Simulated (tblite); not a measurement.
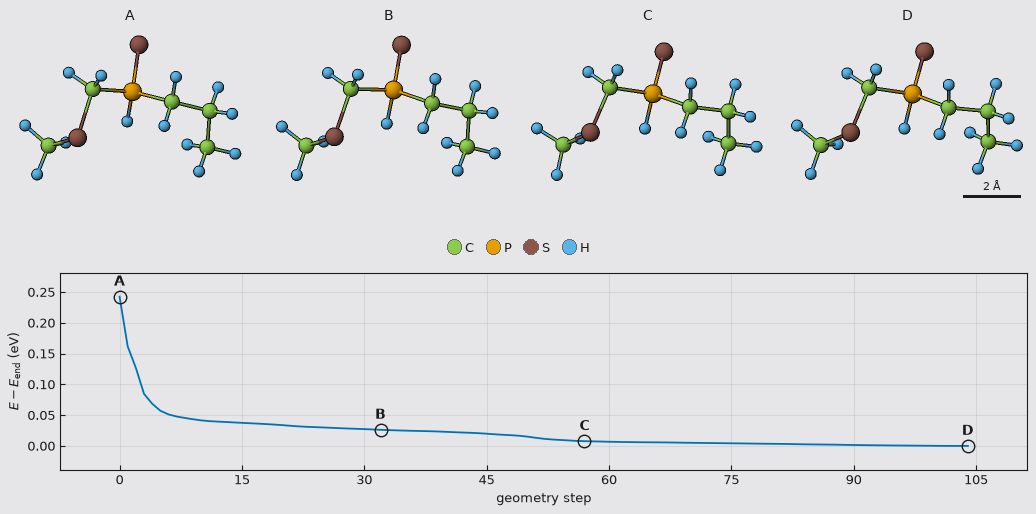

Frames of a relaxation of C5H13PS2, marked on the history of the run. The picture is a ball-and-stick view, seen at a tilt.

Method: tblite, GFN2-xTB geometry optimisation, gas phase. 

What happens along the run?

The atom that moves furthest after the best rigid fit is an H atom (0.49 Å). By element the largest moves are H 0.49 Å, S 0.43 Å, C 0.28 Å, P 0.15 Å. Near-neighbour distances that change, for instance: C–P 1.812 → 1.846 Å, P–S 1.951 → 1.929 Å, C–C 1.544 → 1.524 Å, C–P 1.823 → 1.837 Å. Among the angles between lasting bonds that change: C–P–H 110.5° → 100.4°, C–P–H 111.2° → 102.7°, S–P–H 108.1° → 116.5°. After 104 geometry steps the energy has fallen by 0.243 eV. From step 0 to 32: an H atom moves most (0.24 Å), energy −0.216 eV. From step 32 to 57: an S atom moves most (0.31 Å), energy −0.018 eV. From step 57 to 104: an H atom moves most (0.26 Å), energy −0.008 eV.

```csv
step,"E − E(0), eV"
0,0.0000
1,-0.0809
2,-0.1158
3,-0.1579
4,-0.1740
5,-0.1854
6,-0.1913
7,-0.1948
8,-0.1971
9,-0.1992
10,-0.2010
15,-0.2050
20,-0.2088
25,-0.2125
30,-0.2152
35,-0.2177
40,-0.2196
45,-0.2227
50,-0.2274
55,-0.2336
59,-0.2354
64,-0.2365
69,-0.2373
74,-0.2381
79,-0.2390
84,-0.2399
89,-0.2408
94,-0.2417
99,-0.2423
104,-0.2426
```

The GFN2-xTB geometry optimisation behind this (21 atoms in its input) needed 0.86 s on one thread of Arm Neoverse V2, with a peak memory of 0.18 GiB. The host was shared, so the time is rough.
